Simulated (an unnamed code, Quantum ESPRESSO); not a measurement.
# STM maps of Al(111), 3 layers, 2×2 cell, Na on a top site, part 4 of 4

Aim: filled- and empty-state images of Al(111), 3 layers, 2×2 cell, Na on a top site in the Tersoff-Hamann picture.

Quantum ESPRESSO 7.5; plane-wave DFT, PBE, GBRV ultrasoft pseudopotentials; geometry and cross-check by the unnamed code with PAW datasets.

So far. Step 2 (Geometry from the unnamed code): The relaxation lowers the energy by 3 meV an atom. Held were the atoms numbered 1, 2, 3 and 4; the forces quoted are those on the free ones. Step 4 (Electrostatic potential): The vacuum slopes by 164 meV/Å, alike on both sides: the field of the images of an uncorrected polar slab, so these levels are no clean work functions.

**9. The same in the unnamed code**

A second code with its own PAW datasets, on the same atoms.

Level of this step: plane-wave DFT, PBE, unnamed-code PAW (unnamed code).

input.yaml

```yaml
crystal:
  lattice:
    - [5.7275649276, 0.0, 0.0]
    - [2.8637824638, 4.9602167291, 0.0]
    - [0.0, 0.0, 21.6765371804]
  atoms:
    - { symbol: Al, position: [0.1666666667, 0.1666666667, 0.3459962234] }
    - { symbol: Al, position: [0.1666666667, 0.6666666667, 0.3459962234] }
    - { symbol: Al, position: [0.6666666667, 0.1666666667, 0.3459962234] }
    - { symbol: Al, position: [0.6666666667, 0.6666666667, 0.3459962234] }
    - { symbol: Al, position: [0.3333333333, 0.3333333333, 0.4539269859] }
    - { symbol: Al, position: [0.3369698794, 0.8315150603, 0.4525574766] }
    - { symbol: Al, position: [0.8315150603, 0.3369698794, 0.4525574766] }
    - { symbol: Al, position: [0.8315150603, 0.8315150603, 0.4525574766] }
    - { symbol: Al, position: [0.0, 0.0, 0.5534282738] }
    - { symbol: Al, position: [-0.0006363144, 0.5003181572, 0.5617322957] }
    - { symbol: Al, position: [0.5003181572, -0.0006363144, 0.5617322957] }
    - { symbol: Al, position: [0.5003181572, 0.5003181572, 0.5617322957] }
    - { symbol: Na, position: [0.0, 0.0, 0.6855647799] }
kpoints:
  mp_grid: { grid: [12, 12, 1] }
hamiltonian:
  xc: pbe
scf:
  occupations: { method: fermi_dirac, width: 0.05 }
  convergence: { dr2_threshold: 1.0e-08 }
output:
  band_densities:
    - { e_range: [-0.5, 0.0] }
    - { e_range: [0.0, 0.5] }
    - { e_range: [-1.5, 0.0] }
  write_potential: true
  write_density: true
  volumetric_format: npy
```

Launch:

```sh
> dft run input.yaml --threads 4 --pin off --max-ram 8192MiB --backend cpu --events-out ev --progress --plain --runs-dir out
```

Numbers of over 12 decimals in the logs are rounded to 6 here.

The program printed:

```text
[...]
Crystal: 13 atoms, lattice volume = 615.830 Å³
Basis set: ecut = 420 eV, 12061 PW (Γ)
Bands: 36, of which v1, the nominal top of the filled ones, is band 23 counted from 1 (22 counted from 0)
Symmetry: 6 space group operations
[...]
k-points: 19 of 144 (time reversal used)
[...]
SCF iter   1: F=—  HF=-7933.926569 eV  |F-HF|=—  |Δ(HF+E_count)|=         —  Δρ=5.29e-3  dr2=6.19e0  ethr=1.77e-3  ⟨swp⟩=18.1  Hψ=5509  notcnv=0  defer=8
[...]
SCF iter  10: F=-7933.594022 eV  HF=-7933.594022 eV  |F-HF|=8.02e-10  |Δ(HF+E_count)|=   4.61e-9  Δρ=2.32e-7  dr2=1.50e-9  ethr=2.22e-11  ⟨swp⟩=18.8  Hψ=2894  notcnv=0
SCF 1 converged in 10 iterations: F = -7933.594022 eV  dr2 = 1.50e-9
[...]
SCF converged after 10 iterations
Free energy (F): -7933.594022 eV
[...]
Internal energy: -7933.549052 eV  (E = F + TS)
E sigma→0 (E₀):  -7933.571537 eV
Entropy (-TS):   -0.044970 eV (-3.459 meV/atom)
Fermi energy:    0.781651 eV
[...]
--- Band table (eV; the first three rows and the last of 19) ---
  k-point 0: bands = [... 19 lower, -1.9743, 0.1913, 0.2921, 0.2921, 0.3002, 0.4967, 0.5159, 0.5159, ... 9 higher]
  k-point 1: bands = [... 19 lower, -1.2830, -0.4519, -0.0602, -0.0240, 0.3228, 0.8802, 0.9117, 1.3384, ... 9 higher]
  k-point 2: bands = [... 19 lower, -1.1576, -0.3486, -0.3234, -0.1073, 0.4439, 1.4046, 1.4571, 1.4611, ... 9 higher]
  k-point 18: bands = [... 19 lower, -0.5577, -0.1295, -0.1166, 1.8941, 2.2105, 2.2454, 2.2943, 2.3466, ... 9 higher]
--- Band densities, each state counted as filled ---
  window                                       electrons  max residual (eV)  cut levels
  e_range: [-0.5, 0]                            3.458333             1.9e-5           0
  e_range: [0, 0.5]                             3.083333             1.3e-4           0
  e_range: [-1.5, 0]                            8.152778             1.9e-5           0
```

Wall time 12 s (4 threads of Arm Neoverse V2, shared host); peak memory 1.1 GiB.

Numbers from this step:

```
free energy                                                                       : -7933.5940 eV
energy at zero smearing                                                           : -7933.5715 eV
smearing term TS                                                                  : 0.04497 eV
Fermi energy                                                                      : 0.7817 eV
corrugation, -0.5 to 0 eV, current set at 2.5 Å                                   : 0.6722 Å
corrugation, -0.5 to 0 eV, current set at 3.5 Å                                   : 0.3754 Å
decay constant κ of the states from -0.5 to 0 eV (the density falls as exp(−2κz)) : 0.7965 Å⁻¹
apparent barrier height (κ/0.512)², -0.5 to 0 eV                                  : 2.417 eV
corrugation, 0 to 0.5 eV, current set at 2.5 Å                                    : 0.8162 Å
corrugation, 0 to 0.5 eV, current set at 3.5 Å                                    : 0.5031 Å
decay constant κ of the states from 0 to 0.5 eV (the density falls as exp(−2κz))  : 0.8013 Å⁻¹
apparent barrier height (κ/0.512)², 0 to 0.5 eV                                   : 2.446 eV
corrugation, -1.5 to 0 eV, current set at 2.5 Å                                   : 0.6796 Å
corrugation, -1.5 to 0 eV, current set at 3.5 Å                                   : 0.3812 Å
```

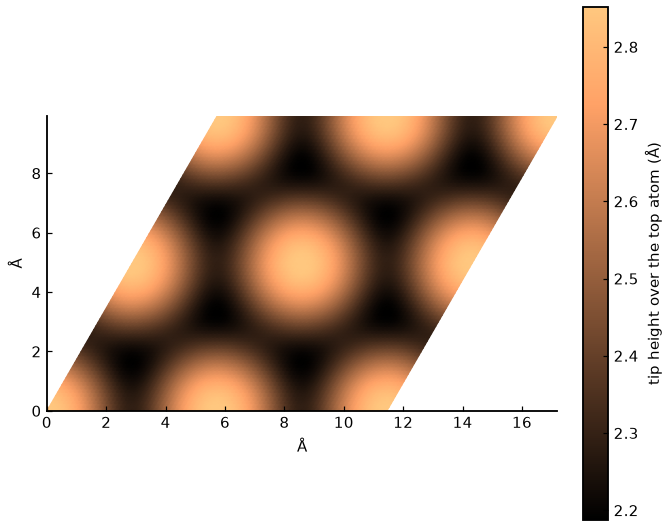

Tip height over the top atom over a1 and a2. Window -0.5 to 0 eV about the Fermi level; constant current, set by the mean density at 2.5 Å. The cell is repeated, with its origin at the lower left corner.

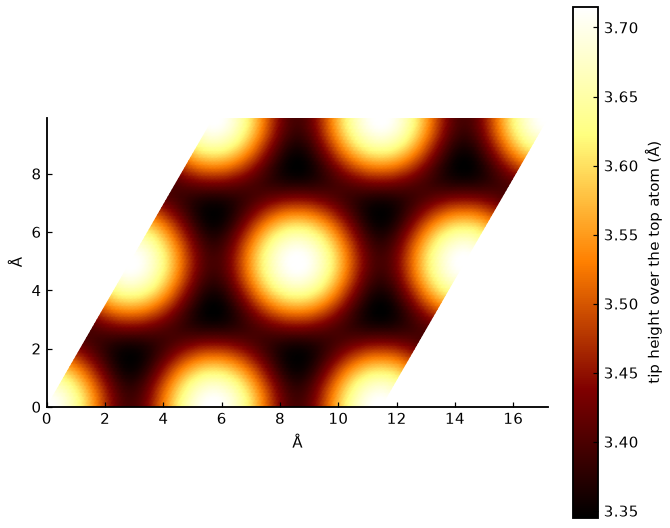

Tip height over the top atom over a1 and a2. Window -0.5 to 0 eV about the Fermi level; constant current, set by the mean density at 3.5 Å. The cell is repeated, with its origin at the lower left corner.

**10. Ground state, with ecutwfc = 50 and ecutrho = 400**

A sensitivity test on the input.

Level of this step: plane-wave DFT, PBE, GBRV ultrasoft pseudopotentials (Quantum ESPRESSO 7.5).

scf.w0.in

```
&control
  prefix = 'scf.w0'
  outdir = './out'
  pseudo_dir = './pseudo'
  calculation = 'scf'
  tprnfor = .true.
/
&system
  ibrav = 0
  nat = 13
  ntyp = 2
  ecutwfc = 50
  ecutrho = 400
  occupations = 'smearing'
  smearing = 'gaussian'
  degauss = 0.01
/
&electrons
  conv_thr = 1e-07
  mixing_beta = 0.4
  electron_maxstep = 120
  mixing_mode = 'local-TF'
/
ATOMIC_SPECIES
  Al  26.9815  al_pbe_v1.uspp.F.UPF
  Na  22.9898  na_pbe_v1.5.uspp.F.UPF
CELL_PARAMETERS angstrom
  5.72756492758477 0.00000000000000 0.00000000000000
  2.86378246379238 4.96021672911319 0.00000000000000
  0.00000000000000 0.00000000000000 21.67653718040000
ATOMIC_POSITIONS crystal
  Al  0.166666666667 0.166666666667 0.345996223400
  Al  0.166666666667 0.666666666667 0.345996223400
  Al  0.666666666667 0.166666666667 0.345996223400
  Al  0.666666666667 0.666666666667 0.345996223400
  Al  0.333333333333 0.333333333333 0.453926985895
  Al  0.336969879357 0.831515060322 0.452557476585
  Al  0.831515060322 0.336969879357 0.452557476585
  Al  0.831515060322 0.831515060322 0.452557476585
  Al  0.000000000000 -0.000000000000 0.553428273843
  Al  -0.000636314417 0.500318157208 0.561732295714
  Al  0.500318157208 -0.000636314417 0.561732295714
  Al  0.500318157208 0.500318157208 0.561732295714
  Na  0.000000000000 -0.000000000000 0.685564779869
K_POINTS automatic
  6 6 1 0 0 0
```

Launch:

```sh
> OMP_NUM_THREADS=1 mpirun -n 4 pw.x -nk 2 -in scf.w0.in > scf.w0.out
```

The program printed:

```text
[banner, memory and clock lines left out]
Program PWSCF v.7.5 starts
[citation notice left out]

[...]
Message from routine setup:
[...]
bravais-lattice index     =            0
     lattice parameter (alat)  =      10.8235  a.u.
     unit-cell volume          =    4155.8243 (a.u.)^3
     number of atoms/cell      =           13
     number of atomic types    =            2
     number of electrons       =        45.00
     number of Kohn-Sham states=           28
     kinetic-energy cutoff     =      50.0000  Ry
     charge density cutoff     =     400.0000  Ry
     scf convergence threshold =      1.0E-07
     mixing beta               =       0.4000
     number of iterations used =            8  local-TF  mixing
     Exchange-correlation=  SLA  PW   PBX  PBC
                           (   1   4   3   4   0   0   0)

[...]
PseudoPot. # 1 for Al read from file:
     ./pseudo/al_pbe_v1.uspp.F.UPF
     Pseudo is Ultrasoft + core correction, Zval =  3.0
     Generated by new atomic code, or converted to UPF format
     Using radial grid of  893 points,  3 beta functions with:
                l(1) =   0
                l(2) =   1
                l(3) =   2
     Q(r) pseudized with  8 coefficients,  rinner =    0.900   0.900   0.900
                                                       0.900   0.900

     PseudoPot. # 2 for Na read from file:
     ./pseudo/na_pbe_v1.5.uspp.F.UPF
     Pseudo is Ultrasoft, Zval =  9.0
     Generated by new atomic code, or converted to UPF format
     Using radial grid of  819 points,  5 beta functions with:
                l(1) =   0
                l(2) =   0
                l(3) =   1
                l(4) =   1
                l(5) =   2
     Q(r) pseudized with  8 coefficients,  rinner =    1.250   1.250   1.250
                                                       1.250   1.250

     atomic species   valence    mass     pseudopotential
     Al                3.00    26.98150     Al( 1.00)
     Na                9.00    22.98980     Na( 1.00)

      6 Sym. Ops. (no inversion) found

[...]
number of k points=     7  Gaussian smearing, width (Ry)=  0.0100
[...]
Dense  grid:   561453 G-vectors     FFT dimensions: (  72,  72, 270)

     Smooth grid:   198719 G-vectors     FFT dimensions: (  50,  50, 192)

     Initial potential from superposition of free atoms

     starting charge      44.9641, renormalised to      45.0000

     negative rho (up, down):  8.913E-04 0.000E+00
     Starting wfcs are   53 randomized atomic wfcs

     Self-consistent Calculation

     iteration #  1     ecut=    50.00 Ry     beta= 0.40
     Davidson diagonalization with overlap
     ethr =  1.00E-02,  avg # of iterations =  3.0

     negative rho (up, down):  1.117E-06 0.000E+00

     total energy              =    -175.79940717 Ry
     estimated scf accuracy    <       1.23771023 Ry

     iteration #  2     ecut=    50.00 Ry     beta= 0.40
[...]
negative rho (up, down):  4.033E-02 0.000E+00

[...]
total energy              =    -175.49132705 Ry
     estimated scf accuracy    <       1.01182396 Ry

     iteration #  3     ecut=    50.00 Ry     beta= 0.40
[...]
total energy              =    -175.58006782 Ry
     estimated scf accuracy    <       0.44541792 Ry

     iteration #  4     ecut=    50.00 Ry     beta= 0.40
[...]
negative rho (up, down):  4.659E-05 0.000E+00

[...]
total energy              =    -175.65517141 Ry
     estimated scf accuracy    <       0.39117041 Ry

     iteration #  5     ecut=    50.00 Ry     beta= 0.40
[...]
negative rho (up, down):  1.953E-04 0.000E+00

[...]
total energy              =    -175.61825885 Ry
     estimated scf accuracy    <       0.27351294 Ry

     iteration #  6     ecut=    50.00 Ry     beta= 0.40
[...]
negative rho (up, down):  1.885E-06 0.000E+00

[...]
total energy              =    -175.62866339 Ry
     estimated scf accuracy    <       0.07686920 Ry

[...]
iteration # 20     ecut=    50.00 Ry     beta= 0.40
[...]
negative rho (up, down):  2.036E-05 0.000E+00

[...]
total energy              =    -175.62723195 Ry
     estimated scf accuracy    <       0.00000056 Ry

     iteration # 21     ecut=    50.00 Ry     beta= 0.40
[...]
negative rho (up, down):  2.293E-05 0.000E+00

[...]
total energy              =    -175.62723212 Ry
     estimated scf accuracy    <       0.00000051 Ry

     iteration # 22     ecut=    50.00 Ry     beta= 0.40
[...]
negative rho (up, down):  2.169E-05 0.000E+00

[...]
total energy              =    -175.62723211 Ry
     estimated scf accuracy    <       0.00000017 Ry

     iteration # 23     ecut=    50.00 Ry     beta= 0.40
[...]
negative rho (up, down):  2.604E-05 0.000E+00

[...]
End of self-consistent calculation

          k = 0.0000 0.0000 0.0000 ( 24741 PWs)   bands (ev):

   -53.0652 -24.9882 -24.9762 -24.9762  -9.7675  -8.0835  -5.4650  -3.9723
    -3.8760  -3.8760  -3.8656  -3.8656  -3.8393  -2.5205  -2.5205  -2.5114
    -2.4701  -1.9935  -1.9469  -1.9469   0.1977   0.2899   0.3031   0.3031
     0.5174   0.5374   0.5374   1.5991

          k = 0.0000 0.1925 0.0000 ( 24783 PWs)   bands (ev):

   -53.0652 -24.9882 -24.9762 -24.9762  -9.6008  -7.9180  -5.6526  -5.3003
    -4.6933  -4.6710  -4.0071  -3.0702  -3.0644  -2.7943  -2.7660  -2.3401
    -1.9515  -1.2829  -1.1559  -1.1367  -0.3301  -0.3059  -0.0813   0.4273
     1.4231   1.4765   1.4779   1.7561

[...]
the Fermi energy is     0.7505 ev

!    total energy              =    -175.62723215 Ry
     estimated scf accuracy    <       0.00000002 Ry
     smearing contrib. (-TS)   =      -0.00563476 Ry
     internal energy E=F+TS    =    -175.62159738 Ry

     The total energy is F=E-TS. E is the sum of the following terms:
     one-electron contribution =    -631.63640756 Ry
     hartree contribution      =     324.28996776 Ry
     xc contribution           =     -65.23076696 Ry
     ewald contribution        =     196.95560937 Ry

     convergence has been achieved in  23 iterations

     negative rho (up, down):  2.604E-05 0.000E+00

     Forces acting on atoms (cartesian axes, Ry/au):

     atom    1 type  1   force =     0.00121387    0.00070083    0.00104273
     atom    2 type  1   force =     0.00000000   -0.00140165    0.00104273
     atom    3 type  1   force =    -0.00121387    0.00070083    0.00104273
     atom    4 type  1   force =     0.00000000    0.00000000   -0.00312690
     atom    5 type  1   force =     0.00000000    0.00000000    0.00002454
     atom    6 type  1   force =    -0.00004161    0.00002403    0.00003742
     atom    7 type  1   force =     0.00000000   -0.00004805    0.00003742
     atom    8 type  1   force =     0.00004161    0.00002403    0.00003742
     atom    9 type  1   force =     0.00000000    0.00000000    0.00015477
     atom   10 type  1   force =     0.00004509   -0.00002603    0.00009426
     atom   11 type  1   force =     0.00000000    0.00005206    0.00009426
     atom   12 type  1   force =    -0.00004509   -0.00002603    0.00009426
     atom   13 type  2   force =     0.00000000    0.00000000   -0.00057563

     Total force =     0.004397     Total SCF correction =     0.000192

[...]
```

Beside the run it was changed from:

| quantity | this run | unchanged run | difference |
| --- | --- | --- | --- |
| free energy (eV) | -2389.530 | -2389.527 | -0.0035 |
| SCF iterations | 23 | 21 |  |

The free energy moves by -0.27 meV an atom.

**11. Outcome**

| Property | Result |
| --- | --- |
| corrugation, -0.5 to 0 eV, current set at 2.5 Å | 0.70 Å |
| corrugation, -0.5 to 0 eV, current set at 3.5 Å | 0.39 Å |
| corrugation, 0 to 0.5 eV, current set at 2.5 Å | 0.87 Å |
| corrugation, 0 to 0.5 eV, current set at 3.5 Å | 0.54 Å |
| corrugation, -1.5 to 0 eV, current set at 2.5 Å | 0.70 Å |
| corrugation, -1.5 to 0 eV, current set at 3.5 Å | 0.40 Å |

What this shows: The largest range of heights, 0.87 Å, belongs to the window 0 to 0.5 eV. For filled states (-0.5 to 0 eV) the brightest point lies 0.0 Å, in the plane, from a top Na atom, and the map's contrast (largest over least) is 2.5. For empty states (0 to 0.5 eV) the brightest point lies 0.0 Å, in the plane, from a top Na atom, and the map's contrast (largest over least) is 3.2. Corrugations from the two codes differ by at most 0.06 Å. The images are Tersoff-Hamann maps for an s-wave tip at heights below those of a real microscope, with no tip-induced band bending.

[Logs are printed without paths, hosts, clocks, repeated set-up lines and the standing remarks that a program may print on its own settings, such as how far it seeks lower states.]

[Hosts, paths, dates, database ids (printed as entryN), source tags and the programs' standing remarks are cut or masked in the printed files.]

[Maps of the electrostatic potential energy from the unnamed code leave out the sawtooth potential of an applied field or a dipole correction, so their vacuum need not be flat; planar profiles and work functions include it.]
